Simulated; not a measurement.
**Molecular dynamics of Si2NH8OF (part 1 of 5)**

The run: molecular dynamics of Si2NH8OF. Method and program: RKS PBE0/def2-SVP.

It belongs to a series of runs on one base structure; here: dynamics from the highest image of the converged band.

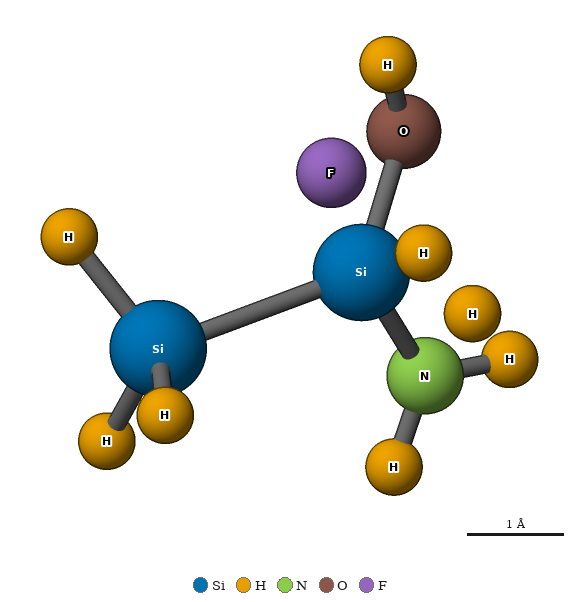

Fig. 1: The starting structure (ball-and-stick view, seen at a tilt). Bond lengths as drawn: H–N 1.01 Å, H–O 0.97 Å, H–Si 1.49 to 1.50 Å, N–Si 1.71 Å, O–Si 1.65 Å and Si–Si 2.33 Å.

## Input
```yaml
crystal:
  periodic: [false, false, false]
  atoms:
    - { symbol: Si, position_ang: [-0.022895, -0.117099, -0.091061] }
    - { symbol: H, position_ang: [-0.092177, 0.267608, 1.625121] }
    - { symbol: Si, position_ang: [2.171255, 0.040739, -0.861521] }
    - { symbol: H, position_ang: [2.583629, -1.293774, -1.385713] }
    - { symbol: H, position_ang: [2.326851, 1.064555, -1.943732] }
    - { symbol: H, position_ang: [3.059827, 0.424212, 0.277232] }
    - { symbol: "N", position_ang: [-0.841185, 1.308951, -0.571702] }
    - { symbol: H, position_ang: [-1.836556, 1.448773, -0.437786] }
    - { symbol: H, position_ang: [-0.3506, 2.16414, -0.80011] }
    - { symbol: O, position_ang: [-1.161186, -1.278126, -0.396918] }
    - { symbol: H, position_ang: [-0.892001, -2.119707, -0.008312] }
    - { symbol: F, position_ang: [0.869553, -1.564793, 1.085215] }
    - { symbol: H, position_ang: [0.351489, -0.543079, 1.646388] }
basis:
  gaussian: { orbitals: def2-SVP }
hamiltonian:
  xc: pbe0
md:
  timestep: 0.5
  n_steps: 200
  ensemble: nve
  temperature: 300.0
  initial_velocities: maxwell_boltzmann
  seed: 6365
```

Command:
```bash
dft run input.yaml --threads 4 --pin off --max-ram 5120MiB --backend cpu --events-out ev --progress --plain --runs-dir out
```

## What the program printed
```
Engine: dft, aarch64-unknown-linux-gnu
Functional definition: PBE0
  parameter a = 0.25
  parameter kappa = 0.804
  parameter beta = 0.06672455060314922
  exchange = (1 - a)*pbe_x(kappa = kappa, mu = beta*pi^2/3) + a*exact_x
  correlation = pbe_c(beta = beta)
1227 factors; integrals over basis functions are off by at most 4.6e-4 eV
mean field evaluation 1: about -22108.3647 eV, gradient 6.9e1 eV
mean field evaluation 2: about -22095.4932 eV, gradient 1.0e2 eV
mean field evaluation 4: about -22116.9562 eV, gradient 2.2e0 eV
mean field evaluation 8: about -22116.9797 eV, gradient 5.1e-2 eV
mean field -22116.97970189 eV, -812.7840126170 hartree, gradient 3.5e-5 eV, S^2 0.000000; 0 other end points of the search recorded, 0 dependent functions left out
the calculation of the forces begins
reference -22116.97973061 eV, -812.7840136727 hartree; 30, 30 occupied and 88, 88 virtual orbitals, 1227 factors
md step     0: t =     0.00 fs  T =   300.0 K  F+E_penalty+E_count = -22116.97970189 eV  E_kin = 0.426558 eV  conserved = -22116.55314389 eV  (25 SCF iters)
these checks for a lower state are left out or cut short: starts, cluster_reference, orbital_swaps, neighbouring_geometries, increment
1227 factors; integrals over basis functions are off by at most 4.8e-4 eV
mean field evaluation 16: about -22116.9564 eV, gradient 1.2e0 eV
mean field -22116.97176604 eV, -812.7837209801 hartree, gradient 8.5e-6 eV, S^2 0.000000; 0 other end points of the search recorded, 0 dependent functions left out
the calculation of the forces begins
reference -22116.97179482 eV, -812.7837220376 hartree; 30, 30 occupied and 88, 88 virtual orbitals, 1227 factors
md step     1: t =     0.50 fs  T =   294.5 K  F+E_penalty+E_count = -22116.97176604 eV  E_kin = 0.418777 eV  conserved = -22116.55298922 eV  (29 SCF iters)
[... from here on the SCF iterations and repeated set-up lines of each step are left out, up to the last step ...]
md step     2: t =     1.00 fs  T =   279.7 K  F+E_penalty+E_count = -22116.95033429 eV  E_kin = 0.397728 eV  conserved = -22116.55260640 eV  (29 SCF iters)
md step     3: t =     1.50 fs  T =   259.7 K  F+E_penalty+E_count = -22116.92140208 eV  E_kin = 0.369257 eV  conserved = -22116.55214529 eV  (29 SCF iters)
md step     4: t =     2.00 fs  T =   239.5 K  F+E_penalty+E_count = -22116.89224882 eV  E_kin = 0.340498 eV  conserved = -22116.55175036 eV  (30 SCF iters)
md step     5: t =     2.50 fs  T =   223.4 K  F+E_penalty+E_count = -22116.86912760 eV  E_kin = 0.317600 eV  conserved = -22116.55152739 eV  (29 SCF iters)
md step     6: t =     3.00 fs  T =   213.8 K  F+E_penalty+E_count = -22116.85555388 eV  E_kin = 0.304025 eV  conserved = -22116.55152890 eV  (29 SCF iters)
md step     7: t =     3.50 fs  T =   210.8 K  F+E_penalty+E_count = -22116.85147345 eV  E_kin = 0.299729 eV  conserved = -22116.55174417 eV  (29 SCF iters)
md step     8: t =     4.00 fs  T =   212.0 K  F+E_penalty+E_count = -22116.85346516 eV  E_kin = 0.301370 eV  conserved = -22116.55209504 eV  (29 SCF iters)
md step     9: t =     4.50 fs  T =   213.5 K  F+E_penalty+E_count = -22116.85602676 eV  E_kin = 0.303583 eV  conserved = -22116.55244404 eV  (29 SCF iters)
md step    10: t =     5.00 fs  T =   211.8 K  F+E_penalty+E_count = -22116.85376106 eV  E_kin = 0.301129 eV  conserved = -22116.55263238 eV  (28 SCF iters)
md step    11: t =     5.50 fs  T =   204.9 K  F+E_penalty+E_count = -22116.84382501 eV  E_kin = 0.291272 eV  conserved = -22116.55255324 eV  (29 SCF iters)
md step    12: t =     6.00 fs  T =   193.6 K  F+E_penalty+E_count = -22116.82749044 eV  E_kin = 0.275254 eV  conserved = -22116.55223628 eV  (29 SCF iters)
md step    13: t =     6.50 fs  T =   181.3 K  F+E_penalty+E_count = -22116.80959678 eV  E_kin = 0.257728 eV  conserved = -22116.55186874 eV  (30 SCF iters)
md step    14: t =     7.00 fs  T =   171.6 K  F+E_penalty+E_count = -22116.79568647 eV  E_kin = 0.243996 eV  conserved = -22116.55169001 eV  (29 SCF iters)
md step    15: t =     7.50 fs  T =   166.4 K  F+E_penalty+E_count = -22116.78844446 eV  E_kin = 0.236632 eV  conserved = -22116.55181290 eV  (29 SCF iters)
md step    16: t =     8.00 fs  T =   164.5 K  F+E_penalty+E_count = -22116.78603622 eV  E_kin = 0.233902 eV  conserved = -22116.55213423 eV  (30 SCF iters)
md step    17: t =     8.50 fs  T =   162.6 K  F+E_penalty+E_count = -22116.78360694 eV  E_kin = 0.231178 eV  conserved = -22116.55242896 eV  (26 SCF iters)
md step    18: t =     9.00 fs  T =   157.6 K  F+E_penalty+E_count = -22116.77663532 eV  E_kin = 0.224118 eV  conserved = -22116.55251708 eV  (30 SCF iters)
md step    19: t =     9.50 fs  T =   148.6 K  F+E_penalty+E_count = -22116.76369528 eV  E_kin = 0.211337 eV  conserved = -22116.55235837 eV  (30 SCF iters)
md step    20: t =    10.00 fs  T =   137.2 K  F+E_penalty+E_count = -22116.74716818 eV  E_kin = 0.195136 eV  conserved = -22116.55203266 eV  (30 SCF iters)
md step    21: t =    10.50 fs  T =   126.9 K  F+E_penalty+E_count = -22116.73208468 eV  E_kin = 0.180412 eV  conserved = -22116.55167241 eV  (30 SCF iters)
md step    22: t =    11.00 fs  T =   121.5 K  F+E_penalty+E_count = -22116.72408923 eV  E_kin = 0.172686 eV  conserved = -22116.55140295 eV  (30 SCF iters)
md step    23: t =    11.50 fs  T =   123.9 K  F+E_penalty+E_count = -22116.72745777 eV  E_kin = 0.176149 eV  conserved = -22116.55130918 eV  (28 SCF iters)
md step    24: t =    12.00 fs  T =   135.2 K  F+E_penalty+E_count = -22116.74371478 eV  E_kin = 0.192288 eV  conserved = -22116.55142632 eV  (28 SCF iters)
md step    25: t =    12.50 fs  T =   154.3 K  F+E_penalty+E_count = -22116.77107014 eV  E_kin = 0.219334 eV  conserved = -22116.55173585 eV  (28 SCF iters)
md step    26: t =    13.00 fs  T =   177.6 K  F+E_penalty+E_count = -22116.80475109 eV  E_kin = 0.252587 eV  conserved = -22116.55216389 eV  (25 SCF iters)
md step    27: t =    13.50 fs  T =   200.9 K  F+E_penalty+E_count = -22116.83822253 eV  E_kin = 0.285634 eV  conserved = -22116.55258863 eV  (25 SCF iters)
md step    28: t =    14.00 fs  T =   219.6 K  F+E_penalty+E_count = -22116.86514250 eV  E_kin = 0.312273 eV  conserved = -22116.55286963 eV  (24 SCF iters)
md step    29: t =    14.50 fs  T =   231.2 K  F+E_penalty+E_count = -22116.88157769 eV  E_kin = 0.328680 eV  conserved = -22116.55289720 eV  (25 SCF iters)
md step    30: t =    15.00 fs  T =   235.6 K  F+E_penalty+E_count = -22116.88762152 eV  E_kin = 0.334955 eV  conserved = -22116.55266670 eV  (25 SCF iters)
md step    31: t =    15.50 fs  T =   235.7 K  F+E_penalty+E_count = -22116.88737486 eV  E_kin = 0.335070 eV  conserved = -22116.55230474 eV  (25 SCF iters)
md step    32: t =    16.00 fs  T =   235.6 K  F+E_penalty+E_count = -22116.88693573 eV  E_kin = 0.334931 eV  conserved = -22116.55200474 eV  (25 SCF iters)
md step    33: t =    16.50 fs  T =   238.8 K  F+E_penalty+E_count = -22116.89142148 eV  E_kin = 0.339525 eV  conserved = -22116.55189611 eV  (25 SCF iters)
md step    34: t =    17.00 fs  T =   246.8 K  F+E_penalty+E_count = -22116.90294703 eV  E_kin = 0.350976 eV  conserved = -22116.55197106 eV  (24 SCF iters)
md step    35: t =    17.50 fs  T =   259.2 K  F+E_penalty+E_count = -22116.92063632 eV  E_kin = 0.368498 eV  conserved = -22116.55213850 eV  (25 SCF iters)
md step    36: t =    18.00 fs  T =   274.0 K  F+E_penalty+E_count = -22116.94196231 eV  E_kin = 0.389645 eV  conserved = -22116.55231698 eV  (24 SCF iters)
md step    37: t =    18.50 fs  T =   289.5 K  F+E_penalty+E_count = -22116.96408208 eV  E_kin = 0.411621 eV  conserved = -22116.55246091 eV  (26 SCF iters)
md step    38: t =    19.00 fs  T =   303.9 K  F+E_penalty+E_count = -22116.98467676 eV  E_kin = 0.432139 eV  conserved = -22116.55253752 eV  (25 SCF iters)
md step    39: t =    19.50 fs  T =   316.5 K  F+E_penalty+E_count = -22117.00252503 eV  E_kin = 0.450003 eV  conserved = -22116.55252159 eV  (24 SCF iters)
md step    40: t =    20.00 fs  T =   327.3 K  F+E_penalty+E_count = -22117.01786234 eV  E_kin = 0.465443 eV  conserved = -22116.55241935 eV  (25 SCF iters)
md step    41: t =    20.50 fs  T =   337.6 K  F+E_penalty+E_count = -22117.03223993 eV  E_kin = 0.479962 eV  conserved = -22116.55227753 eV  (24 SCF iters)
md step    42: t =    21.00 fs  T =   348.6 K  F+E_penalty+E_count = -22117.04778111 eV  E_kin = 0.495616 eV  conserved = -22116.55216492 eV  (25 SCF iters)
md step    43: t =    21.50 fs  T =   361.5 K  F+E_penalty+E_count = -22117.06613324 eV  E_kin = 0.513996 eV  conserved = -22116.55213701 eV  (25 SCF iters)
md step    44: t =    22.00 fs  T =   376.6 K  F+E_penalty+E_count = -22117.08761557 eV  E_kin = 0.535402 eV  conserved = -22116.55221372 eV  (25 SCF iters)
md step    45: t =    22.50 fs  T =   392.8 K  F+E_penalty+E_count = -22117.11093244 eV  E_kin = 0.558562 eV  conserved = -22116.55237036 eV  (24 SCF iters)
md step    46: t =    23.00 fs  T =   408.6 K  F+E_penalty+E_count = -22117.13358586 eV  E_kin = 0.581039 eV  conserved = -22116.55254648 eV  (24 SCF iters)
md step    47: t =    23.50 fs  T =   422.1 K  F+E_penalty+E_count = -22117.15284324 eV  E_kin = 0.600175 eV  conserved = -22116.55266790 eV  (25 SCF iters)
md step    48: t =    24.00 fs  T =   431.9 K  F+E_penalty+E_count = -22117.16686269 eV  E_kin = 0.614172 eV  conserved = -22116.55269033 eV  (24 SCF iters)
md step    49: t =    24.50 fs  T =   438.0 K  F+E_penalty+E_count = -22117.17537636 eV  E_kin = 0.622752 eV  conserved = -22116.55262463 eV  (24 SCF iters)
md step    50: t =    25.00 fs  T =   441.0 K  F+E_penalty+E_count = -22117.17956269 eV  E_kin = 0.627049 eV  conserved = -22116.55251372 eV  (25 SCF iters)
md step    51: t =    25.50 fs  T =   442.4 K  F+E_penalty+E_count = -22117.18143977 eV  E_kin = 0.629067 eV  conserved = -22116.55237288 eV  (25 SCF iters)
md step    52: t =    26.00 fs  T =   444.1 K  F+E_penalty+E_count = -22117.18362092 eV  E_kin = 0.631451 eV  conserved = -22116.55217004 eV  (25 SCF iters)
md step    53: t =    26.50 fs  T =   448.5 K  F+E_penalty+E_count = -22117.18958316 eV  E_kin = 0.637658 eV  conserved = -22116.55192479 eV  (25 SCF iters)
md step    54: t =    27.00 fs  T =   458.1 K  F+E_penalty+E_count = -22117.20313524 eV  E_kin = 0.651344 eV  conserved = -22116.55179132 eV  (25 SCF iters)
md step    55: t =    27.50 fs  T =   474.1 K  F+E_penalty+E_count = -22117.22610741 eV  E_kin = 0.674165 eV  conserved = -22116.55194261 eV  (25 SCF iters)
md step    56: t =    28.00 fs  T =   494.9 K  F+E_penalty+E_count = -22117.25596772 eV  E_kin = 0.703618 eV  conserved = -22116.55234988 eV  (25 SCF iters)
md step    57: t =    28.50 fs  T =   515.9 K  F+E_penalty+E_count = -22117.28636600 eV  E_kin = 0.733604 eV  conserved = -22116.55276185 eV  (25 SCF iters)
md step    58: t =    29.00 fs  T =   533.0 K  F+E_penalty+E_count = -22117.31083444 eV  E_kin = 0.757903 eV  conserved = -22116.55293145 eV  (25 SCF iters)
md step    59: t =    29.50 fs  T =   544.2 K  F+E_penalty+E_count = -22117.32651845 eV  E_kin = 0.773721 eV  conserved = -22116.55279790 eV  (26 SCF iters)
md step    60: t =    30.00 fs  T =   550.5 K  F+E_penalty+E_count = -22117.33522166 eV  E_kin = 0.782748 eV  conserved = -22116.55247416 eV  (26 SCF iters)
md step    61: t =    30.50 fs  T =   555.4 K  F+E_penalty+E_count = -22117.34179103 eV  E_kin = 0.789657 eV  conserved = -22116.55213439 eV  (25 SCF iters)
md step    62: t =    31.00 fs  T =   562.3 K  F+E_penalty+E_count = -22117.35147379 eV  E_kin = 0.799556 eV  conserved = -22116.55191773 eV  (26 SCF iters)
md step    63: t =    31.50 fs  T =   573.7 K  F+E_penalty+E_count = -22117.36768505 eV  E_kin = 0.815787 eV  conserved = -22116.55189780 eV  (25 SCF iters)
md step    64: t =    32.00 fs  T =   589.9 K  F+E_penalty+E_count = -22117.39079854 eV  E_kin = 0.838722 eV  conserved = -22116.55207638 eV  (25 SCF iters)
md step    65: t =    32.50 fs  T =   608.9 K  F+E_penalty+E_count = -22117.41810377 eV  E_kin = 0.865714 eV  conserved = -22116.55238941 eV  (25 SCF iters)
md step    66: t =    33.00 fs  T =   627.4 K  F+E_penalty+E_count = -22117.44484501 eV  E_kin = 0.892122 eV  conserved = -22116.55272283 eV  (25 SCF iters)
md step    67: t =    33.50 fs  T =   642.2 K  F+E_penalty+E_count = -22117.46605918 eV  E_kin = 0.913117 eV  conserved = -22116.55294235 eV  (24 SCF iters)
md step    68: t =    34.00 fs  T =   651.1 K  F+E_penalty+E_count = -22117.47871674 eV  E_kin = 0.925787 eV  conserved = -22116.55292975 eV  (25 SCF iters)
md step    69: t =    34.50 fs  T =   654.7 K  F+E_penalty+E_count = -22117.48353681 eV  E_kin = 0.930903 eV  conserved = -22116.55263417 eV  (25 SCF iters)
md step    70: t =    35.00 fs  T =   656.5 K  F+E_penalty+E_count = -22117.48559878 eV  E_kin = 0.933441 eV  conserved = -22116.55215772 eV  (25 SCF iters)
md step    71: t =    35.50 fs  T =   661.6 K  F+E_penalty+E_count = -22117.49250044 eV  E_kin = 0.940696 eV  conserved = -22116.55180438 eV  (24 SCF iters)
md step    72: t =    36.00 fs  T =   673.6 K  F+E_penalty+E_count = -22117.50962316 eV  E_kin = 0.957710 eV  conserved = -22116.55191275 eV  (25 SCF iters)
md step    73: t =    36.50 fs  T =   691.1 K  F+E_penalty+E_count = -22117.53520143 eV  E_kin = 0.982693 eV  conserved = -22116.55250858 eV  (25 SCF iters)
md step    74: t =    37.00 fs  T =   708.2 K  F+E_penalty+E_count = -22117.56010281 eV  E_kin = 1.006905 eV  conserved = -22116.55319746 eV  (25 SCF iters)
md step    75: t =    37.50 fs  T =   717.5 K  F+E_penalty+E_count = -22117.57366471 eV  E_kin = 1.020158 eV  conserved = -22116.55350677 eV  (25 SCF iters)
md step    76: t =    38.00 fs  T =   715.6 K  F+E_penalty+E_count = -22117.57078907 eV  E_kin = 1.017528 eV  conserved = -22116.55326108 eV  (25 SCF iters)
md step    77: t =    38.50 fs  T =   704.8 K  F+E_penalty+E_count = -22117.55481700 eV  E_kin = 1.002194 eV  conserved = -22116.55262319 eV  (25 SCF iters)
md step    78: t =    39.00 fs  T =   691.6 K  F+E_penalty+E_count = -22117.53528638 eV  E_kin = 0.983381 eV  conserved = -22116.55190500 eV  (25 SCF iters)
md step    79: t =    39.50 fs  T =   683.5 K  F+E_penalty+E_count = -22117.52321465 eV  E_kin = 0.971829 eV  conserved = -22116.55138591 eV  (24 SCF iters)
md step    80: t =    40.00 fs  T =   686.0 K  F+E_penalty+E_count = -22117.52666637 eV  E_kin = 0.975431 eV  conserved = -22116.55123530 eV  (26 SCF iters)
md step    81: t =    40.50 fs  T =   700.8 K  F+E_penalty+E_count = -22117.54797799 eV  E_kin = 0.996480 eV  conserved = -22116.55149805 eV  (25 SCF iters)
md step    82: t =    41.00 fs  T =   725.1 K  F+E_penalty+E_count = -22117.58301401 eV  E_kin = 1.030921 eV  conserved = -22116.55209277 eV  (25 SCF iters)
md step    83: t =    41.50 fs  T =   752.3 K  F+E_penalty+E_count = -22117.62248313 eV  E_kin = 1.069662 eV  conserved = -22116.55282079 eV  (24 SCF iters)
md step    84: t =    42.00 fs  T =   774.9 K  F+E_penalty+E_count = -22117.65515117 eV  E_kin = 1.101756 eV  conserved = -22116.55339482 eV  (25 SCF iters)
md step    85: t =    42.50 fs  T =   786.9 K  F+E_penalty+E_count = -22117.67237905 eV  E_kin = 1.118852 eV  conserved = -22116.55352702 eV  (25 SCF iters)
md step    86: t =    43.00 fs  T =   787.3 K  F+E_penalty+E_count = -22117.67250454 eV  E_kin = 1.119413 eV  conserved = -22116.55309144 eV  (24 SCF iters)
md step    87: t =    43.50 fs  T =   780.8 K  F+E_penalty+E_count = -22117.66251496 eV  E_kin = 1.110213 eV  conserved = -22116.55230166 eV  (25 SCF iters)
md step    88: t =    44.00 fs  T =   775.6 K  F+E_penalty+E_count = -22117.65454781 eV  E_kin = 1.102860 eV  conserved = -22116.55168771 eV  (25 SCF iters)
md step    89: t =    44.50 fs  T =   778.0 K  F+E_penalty+E_count = -22117.65789618 eV  E_kin = 1.106173 eV  conserved = -22116.55172351 eV  (25 SCF iters)
md step    90: t =    45.00 fs  T =   787.5 K  F+E_penalty+E_count = -22117.67208131 eV  E_kin = 1.119696 eV  conserved = -22116.55238498 eV  (25 SCF iters)
md step    91: t =    45.50 fs  T =   797.6 K  F+E_penalty+E_count = -22117.68718410 eV  E_kin = 1.134010 eV  conserved = -22116.55317431 eV  (25 SCF iters)
md step    92: t =    46.00 fs  T =   800.1 K  F+E_penalty+E_count = -22117.69113488 eV  E_kin = 1.137559 eV  conserved = -22116.55357574 eV  (25 SCF iters)
md step    93: t =    46.50 fs  T =   790.6 K  F+E_penalty+E_count = -22117.67752198 eV  E_kin = 1.124116 eV  conserved = -22116.55340588 eV  (25 SCF iters)
md step    94: t =    47.00 fs  T =   770.7 K  F+E_penalty+E_count = -22117.64866252 eV  E_kin = 1.095860 eV  conserved = -22116.55280209 eV  (25 SCF iters)
md step    95: t =    47.50 fs  T =   746.7 K  F+E_penalty+E_count = -22117.61374769 eV  E_kin = 1.061707 eV  conserved = -22116.55204029 eV  (25 SCF iters)
md step    96: t =    48.00 fs  T =   726.7 K  F+E_penalty+E_count = -22117.58461863 eV  E_kin = 1.033226 eV  conserved = -22116.55139298 eV  (25 SCF iters)
md step    97: t =    48.50 fs  T =   717.6 K  F+E_penalty+E_count = -22117.57141378 eV  E_kin = 1.020348 eV  conserved = -22116.55106616 eV  (26 SCF iters)
md step    98: t =    49.00 fs  T =   723.0 K  F+E_penalty+E_count = -22117.57922532 eV  E_kin = 1.028053 eV  conserved = -22116.55117203 eV  (25 SCF iters)
md step    99: t =    49.50 fs  T =   741.7 K  F+E_penalty+E_count = -22117.60630875 eV  E_kin = 1.054606 eV  conserved = -22116.55170278 eV  (26 SCF iters)
md step   100: t =    50.00 fs  T =   767.9 K  F+E_penalty+E_count = -22117.64428210 eV  E_kin = 1.091777 eV  conserved = -22116.55250495 eV  (25 SCF iters)
md step   101: t =    50.50 fs  T =   792.9 K  F+E_penalty+E_count = -22117.68067666 eV  E_kin = 1.127399 eV  conserved = -22116.55327740 eV  (26 SCF iters)
md step   102: t =    51.00 fs  T =   808.9 K  F+E_penalty+E_count = -22117.70372402 eV  E_kin = 1.150073 eV  conserved = -22116.55365115 eV  (25 SCF iters)
md step   103: t =    51.50 fs  T =   812.0 K  F+E_penalty+E_count = -22117.70797655 eV  E_kin = 1.154582 eV  conserved = -22116.55339491 eV  (25 SCF iters)
md step   104: t =    52.00 fs  T =   805.2 K  F+E_penalty+E_count = -22117.69756112 eV  E_kin = 1.144898 eV  conserved = -22116.55266358 eV  (26 SCF iters)
md step   105: t =    52.50 fs  T =   795.8 K  F+E_penalty+E_count = -22117.68357340 eV  E_kin = 1.131574 eV  conserved = -22116.55199971 eV  (27 SCF iters)
md step   106: t =    53.00 fs  T =   790.6 K  F+E_penalty+E_count = -22117.67599141 eV  E_kin = 1.124095 eV  conserved = -22116.55189665 eV  (26 SCF iters)
md step   107: t =    53.50 fs  T =   790.6 K  F+E_penalty+E_count = -22117.67647873 eV  E_kin = 1.124145 eV  conserved = -22116.55233354 eV  (26 SCF iters)
md step   108: t =    54.00 fs  T =   791.7 K  F+E_penalty+E_count = -22117.67857488 eV  E_kin = 1.125713 eV  conserved = -22116.55286223 eV  (26 SCF iters)
md step   109: t =    54.50 fs  T =   788.5 K  F+E_penalty+E_count = -22117.67416184 eV  E_kin = 1.121080 eV  conserved = -22116.55308204 eV  (25 SCF iters)
md step   110: t =    55.00 fs  T =   778.3 K  F+E_penalty+E_count = -22117.65957875 eV  E_kin = 1.106677 eV  conserved = -22116.55290126 eV  (25 SCF iters)
```

A run of the PBE0/def2-SVP dynamics calculation behind this (13 atoms in its input) took 13 min on 4 threads of AMD EPYC 7571, with a peak memory of 0.31 GiB. The host was shared, so the time is rough. The program was a development build.
